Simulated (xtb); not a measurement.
**GFN2-xTB run of BH3Se3 (SMILES [SeH]B([SeH])[SeH])**

We compute charged excitations of BH3Se3. 

Program for the calculation: xtb 6.7.1.

5 further runs of the same task are left out: 5 set aside as unsound or not needed.

**1. The molecule**

The species is BH3Se3 (7 atoms), meant as a singlet with charge 0. SMILES: `[SeH]B([SeH])[SeH]`. Geometry: optimised at GFN2-xTB.

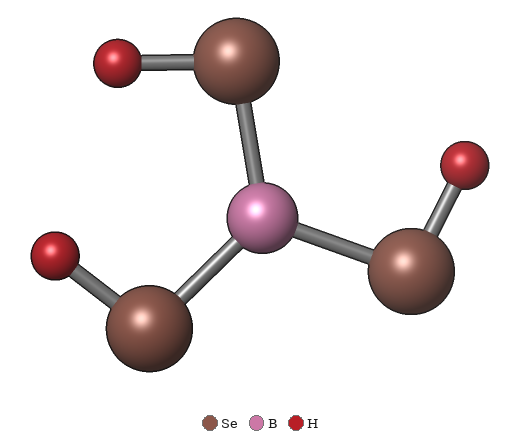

Viewed from a chosen angle; selenium brown, boron pink, hydrogen red.

**2. Charged excitations at GFN2-xTB**

Input file input.xyz:

```xyz
7

Se    -1.887591     0.507450     0.278054
B     -0.031522    -0.009657     0.363586
Se     0.694686    -0.263891     2.131406
Se     1.112268    -0.280669    -1.172704
H     -2.011715     0.585086    -1.163417
H      2.035556    -0.623395     1.725650
H      0.149718     0.017176    -2.208474
```

Run with:

```
$ xtb input.xyz --gfn 2 --vipea --acc 0.1 -P 1 > run.log
```

What it wrote:

```text
* xtb version 6.7.1
   ID    Z sym.   atoms
    1   34 Se     1, 3, 4
    2    5 B      2
    3    1 H      5-7

           -------------------------------------------------
          |                Calculation Setup                |
           -------------------------------------------------

          program call               : xtb input.xyz --gfn 2 --vipea --acc 0.1 -P 1
          coordinate file            : input.xyz
          omp threads                :                     1

           -------------------------------------------------
          |                 G F N 2 - x T B                 |
           -------------------------------------------------

      * Hamiltonian:
        H0-scaling (s, p, d)           1.850000    2.230000    2.230000
        zeta-weighting                 0.500000
      * Dispersion:
        s8                             2.700000
        a1                             0.520000
        a2                             5.000000
        s9                             5.000000
      * Repulsion:
        kExp                           1.500000    1.000000
        rExp                           1.000000
      * Coulomb:
        alpha                          2.000000
        third order                    shell-resolved
        anisotropic                    true
        a3                             3.000000
        a5                             4.000000
        cn-shift                       1.200000
        cn-exp                         4.000000
        max-rad                        5.000000

          ...................................................
          :                      SETUP                      :
          :.................................................:
          :  # basis functions                  37          :
          :  # atomic orbitals                  34          :
          :  # shells                           14          :
          :  # electrons                        24          :
          :  max. iterations                   250          :
          :  Hamiltonian                  GFN2-xTB          :
          :  restarted?                      false          :
          :  GBSA solvation                  false          :
          :  PC potential                    false          :
          :  electronic temp.          300.0000000     K    :
          :  accuracy                    0.1000000          :
          :  -> integral cutoff          0.3500000E+02      :
          :  -> integral neglect         0.1000000E-08      :
          :  -> SCF convergence          0.1000000E-06 Eh   :
          :  -> wf. convergence          0.1000000E-04 e    :
          :  Broyden damping             0.4000000          :
          :  net charge                          0          :
          :  unpaired electrons                  0          :
          ...................................................

 iter      E             dE          RMSdq      gap      omega  full diag
   1    -11.9345813 -0.119346E+02  0.969E+00    4.62       0.0  T
   2    -11.8230718  0.111509E+00  0.127E+01    1.97       1.0  T
   3    -12.3406103 -0.517538E+00  0.419E+00    3.53       1.0  T
   4    -12.3269466  0.136637E-01  0.261E+00    3.25       1.0  T
   5    -12.3460860 -0.191395E-01  0.924E-01    3.49       1.0  T
   6    -12.3482016 -0.211557E-02  0.892E-02    3.60       1.0  T
   7    -12.3481965  0.511367E-05  0.391E-02    3.59       1.0  T
   8    -12.3482022 -0.571624E-05  0.125E-02    3.60       3.0  T
   9    -12.3482024 -0.184397E-06  0.783E-03    3.60       4.8  T
  10    -12.3482024 -0.390544E-07  0.408E-03    3.60       9.3  T
  11    -12.3482025 -0.494714E-07  0.686E-04    3.60      55.1  T
  12    -12.3482025  0.305088E-08  0.888E-04    3.60      42.5  T
  13    -12.3482025 -0.245746E-08  0.561E-04    3.60      67.4  T
  14    -12.3482025 -0.121368E-08  0.477E-05    3.60     793.1  T
  15    -12.3482025 -0.185274E-11  0.259E-05    3.60    1458.5  T

   *** convergence criteria satisfied after 15 iterations ***

         #    Occupation            Energy/Eh            Energy/eV
      -------------------------------------------------------------
         1        2.0000           -0.7690665             -20.9274
       ...           ...                  ...                  ...
         6        2.0000           -0.4932277             -13.4214
         7        2.0000           -0.4841561             -13.1746
         8        2.0000           -0.4457479             -12.1294
         9        2.0000           -0.4409673             -11.9993
        10        2.0000           -0.4361014             -11.8669
        11        2.0000           -0.4030847             -10.9685
        12        2.0000           -0.3992520             -10.8642 (HOMO)
        13                         -0.2671051              -7.2683 (LUMO)
        14                         -0.2464669              -6.7067
        15                         -0.2141457              -5.8272
        16                         -0.1896961              -5.1619
        17                         -0.1065071              -2.8982
       ...                                ...                  ...
        34                          1.2909521              35.1286
      -------------------------------------------------------------
                  HL-Gap            0.1321469 Eh            3.5959 eV
             Fermi-level           -0.3331785 Eh           -9.0662 eV

 SCC (total)                   0 d,  0 h,  0 min,  0.006 sec
 SCC setup                      ...        0 min,  0.000 sec (  0.966%)
 Dispersion                     ...        0 min,  0.000 sec (  0.369%)
 classical contributions        ...        0 min,  0.000 sec (  0.152%)
 integral evaluation            ...        0 min,  0.001 sec ( 15.372%)
 iterations                     ...        0 min,  0.003 sec ( 57.862%)
 molecular gradient             ...        0 min,  0.001 sec ( 24.233%)
 printout                       ...        0 min,  0.000 sec (  0.917%)

         :::::::::::::::::::::::::::::::::::::::::::::::::::::
         ::                     SUMMARY                     ::
         :::::::::::::::::::::::::::::::::::::::::::::::::::::
         :: total energy             -12.310139327819 Eh    ::
         :: gradient norm              0.000020017190 Eh/a0 ::
         :: HOMO-LUMO gap              3.595900872717 eV    ::
         ::.................................................::
         :: SCC energy               -12.348199448549 Eh    ::
         :: -> isotropic ES            0.032941259188 Eh    ::
         :: -> anisotropic ES          0.001398396631 Eh    ::
         :: -> anisotropic XC          0.001358773335 Eh    ::
         :: -> dispersion             -0.005868087245 Eh    ::
         :: repulsion energy           0.038060120729 Eh    ::
         :: add. restraining           0.000000000000 Eh    ::
         :: total charge              -0.000000000000 e     ::
         :::::::::::::::::::::::::::::::::::::::::::::::::::::

           -------------------------------------------------
          |        vertical delta SCC IP calculation        |
           -------------------------------------------------

 iter      E             dE          RMSdq      gap      omega  full diag
   1    -11.8547828 -0.118548E+02  0.621E+00    3.60       0.0  T
   2    -11.8325436  0.222393E-01  0.702E+00    3.13       1.0  T
   3    -11.8639467 -0.314031E-01  0.341E+00    3.45       1.0  T
   4    -11.8486773  0.152694E-01  0.478E+00    3.55       1.0  T
   5    -11.8669120 -0.182347E-01  0.119E+00    3.55       1.0  T
   6    -11.8659444  0.967594E-03  0.140E+00    3.41       1.0  T
   7    -11.8680611 -0.211678E-02  0.515E-01    3.49       1.0  T
   8    -11.8681697 -0.108583E-03  0.402E-01    3.50       1.0  T
   9    -11.8682235 -0.538154E-04  0.300E-01    3.51       1.0  T
  10    -11.8682751 -0.515222E-04  0.163E-01    3.50       1.0  T
  11    -11.8682767 -0.163309E-05  0.160E-01    3.51       1.0  T
  12    -11.8682963 -0.195689E-04  0.353E-02    3.50       1.1  T
  13    -11.8682969 -0.655104E-06  0.179E-02    3.50       2.1  T
  14    -11.8682971 -0.201640E-06  0.743E-03    3.50       5.1  T
  15    -11.8682972 -0.416587E-07  0.150E-03    3.50      25.2  T
  16    -11.8682972 -0.171616E-08  0.313E-04    3.50     120.7  T
  17    -11.8682972 -0.720330E-10  0.130E-04    3.50     290.7  T
  18    -11.8682972  0.312284E-11  0.155E-04    3.50     243.6  T
  19    -11.8682972 -0.193126E-10  0.957E-06    3.50    3948.8  T
  20    -11.8682972 -0.976996E-13  0.347E-06    3.50   10886.0  T
     SCC iter.                  ...        0 min,  0.004 sec
     gradient                   ...        0 min,  0.001 sec
------------------------------------------------------------------------
empirical IP shift (eV):    4.8455
delta SCC IP (eV):    8.2134
------------------------------------------------------------------------
           -------------------------------------------------
          |        vertical delta SCC EA calculation        |
           -------------------------------------------------

 iter      E             dE          RMSdq      gap      omega  full diag
   1    -12.3963833 -0.123964E+02  0.930E+00    1.05       0.0  T
   2    -12.2721890  0.124194E+00  0.757E+00    0.91       1.0  T
   3    -12.4550779 -0.182889E+00  0.596E+00    0.53       1.0  T
   4    -12.5031883 -0.481104E-01  0.611E+00    0.16       1.0  T
   5    -12.4915448  0.116435E-01  0.579E+00    0.22       1.0  T
   6    -12.4860677  0.547716E-02  0.687E+00    0.31       1.0  T
   7    -12.5090466 -0.229790E-01  0.438E+00    0.09       1.0  T
   8    -12.5198779 -0.108313E-01  0.242E+00    0.05       1.0  T
   9    -12.5208652 -0.987269E-03  0.200E+00    0.04       1.0  T
  10    -12.5237276 -0.286244E-02  0.523E-01    0.00       1.0  T
  11    -12.5238714 -0.143778E-03  0.133E-01    0.01       1.0  T
  12    -12.5238751 -0.363263E-05  0.796E-02    0.00       1.0  T
  13    -12.5238802 -0.518422E-05  0.349E-02    0.01       1.1  T
  14    -12.5238752  0.499641E-05  0.796E-02    0.01       1.0  T
  15    -12.5238811 -0.589582E-05  0.642E-03    0.00       5.9  T
  16    -12.5238810  0.128487E-06  0.175E-02    0.01       2.2  T
  17    -12.5238812 -0.186170E-06  0.172E-03    0.01      21.9  T
  18    -12.5238812  0.654851E-08  0.340E-03    0.01      11.1  T
  19    -12.5238812 -0.674425E-08  0.146E-03    0.01      25.9  T
  20    -12.5238812 -0.135176E-08  0.769E-04    0.01      49.2  T
  21    -12.5238812 -0.324009E-09  0.386E-04    0.01      97.9  T
  22    -12.5238812 -0.114884E-09  0.434E-06    0.01    8708.5  T
  23    -12.5238812  0.918376E-12  0.336E-05    0.01    1124.7  T
     SCC iter.                  ...        0 min,  0.004 sec
     gradient                   ...        0 min,  0.001 sec
------------------------------------------------------------------------
empirical EA shift (eV):    4.8455
delta SCC EA (eV):   -0.0650
------------------------------------------------------------------------
           -------------------------------------------------
          |                Property Printout                |
           -------------------------------------------------

    * Orbital Energies and Occupations

         #    Occupation            Energy/Eh            Energy/eV
      -------------------------------------------------------------
         1        2.0000           -0.6122895             -16.6612
         2        2.0000           -0.6097151             -16.5912
         3        2.0000           -0.6056030             -16.4793
         4        2.0000           -0.3606807              -9.8146
         5        2.0000           -0.3457047              -9.4071
         6        2.0000           -0.3325003              -9.0478
         7        2.0000           -0.3268456              -8.8939
         8        2.0000           -0.2829579              -7.6997
         9        2.0000           -0.2778598              -7.5609
        10        2.0000           -0.2740447              -7.4571
        11        2.0000           -0.2504211              -6.8143
        12        2.0000           -0.2493017              -6.7838
        13        0.5245           -0.0925277              -2.5178 (HOMO)
        14        0.4755           -0.0923413              -2.5127 (LUMO)
        15                         -0.0677989              -1.8449
        16                         -0.0385493              -1.0490
        17                          0.0445386               1.2120
        18                          0.0568409               1.5467
        19                          0.0586561               1.5961
        20                          0.0863482               2.3497
        21                          0.0905147               2.4630
        22                          0.1324334               3.6037
        23                          0.1448424               3.9414
        24                          0.1490519               4.0559
       ...                                ...                  ...
        34                          1.4379179              39.1277
      -------------------------------------------------------------
                  HL-Gap            0.0001864 Eh            0.0051 eV
             Fermi-level           -0.1316746 Eh           -3.5830 eV

     #   Z          covCN         q      C6AA      α(0)
     1  34 Se       1.971    -0.634   258.155    27.997
     2   5 B        2.700     0.431    15.459     6.597
     3  34 Se       2.008    -0.562   255.485    27.852
     4  34 Se       1.936    -0.672   259.608    28.076
     5   1 H        0.924     0.137     1.485     1.906
     6   1 H        0.925     0.155     1.360     1.824
     7   1 H        0.925     0.145     1.423     1.865

 Mol. C6AA /au·bohr⁶  :       3097.889451
 Mol. C8AA /au·bohr⁸  :     196664.259011
 Mol. α(0) /au        :         96.115856

Wiberg/Mayer (AO) data.
largest (>0.10) Wiberg bond orders for each atom

 ---------------------------------------------------------------------------
     #   Z sym  total        # sym  WBO       # sym  WBO       # sym  WBO
 ---------------------------------------------------------------------------
     1  34 Se   1.983 --     2 B    0.982     5 H    0.879
     2   5 B    2.972 --     1 Se   0.982     3 Se   0.979     4 Se   0.955
     3  34 Se   1.981 --     2 B    0.979     6 H    0.910
     4  34 Se   1.948 --     2 B    0.955     7 H    0.874
     5   1 H    0.942 --     1 Se   0.879
     6   1 H    0.959 --     3 Se   0.910
     7   1 H    0.940 --     4 Se   0.874
 ---------------------------------------------------------------------------

Topologies differ in total number of bonds
Writing topology from bond orders to xtbtopo.mol

molecular dipole:
                 x           y           z       tot (Debye)
 q only:        0.200      -0.005      -1.213
   full:        0.115       0.012      -0.999       2.557
molecular quadrupole (traceless):
                xx          xy          yy          xz          yz          zz
 q only:       -3.684       3.016       7.105       6.366      -1.400      -3.421
  q+dip:       -5.943       4.848      10.956       6.549      -1.277      -5.013
   full:       -5.134       4.110       9.327       6.689      -1.395      -4.193

           -------------------------------------------------
          | TOTAL ENERGY              -12.485818039524 Eh   |
          | GRADIENT NORM               0.056369300216 Eh/α |
          | HOMO-LUMO GAP               0.005071650241 eV   |
           -------------------------------------------------

------------------------------------------------------------------------
------------------------------------------------------------------------
 total:
 * wall-time:     0 d,  0 h,  0 min,  0.025 sec
 *  cpu-time:     0 d,  0 h,  0 min,  0.025 sec
 * ratio c/w:     1.000 speedup
 SCF:
 * wall-time:     0 d,  0 h,  0 min,  0.018 sec
 *  cpu-time:     0 d,  0 h,  0 min,  0.018 sec
 * ratio c/w:     1.000 speedup
```

Standard error:

```text
normal termination of xtb
```

Run time: 0.042 s. Hardware: 1 thread of INTEL XEON PLATINUM 8581C at 2.10GHz (Emerald Rapids), shared host.

**3. What came out**

At GFN2-xTB:

| quantity | value |
| --- | --- |
| total energy | -12.31014 Eh |
| dispersion energy | -15.41 kJ/mol |
| vertical ionisation energy (program's own) | 8.21 eV |
| vertical electron affinity (program's own) | -0.07 eV |
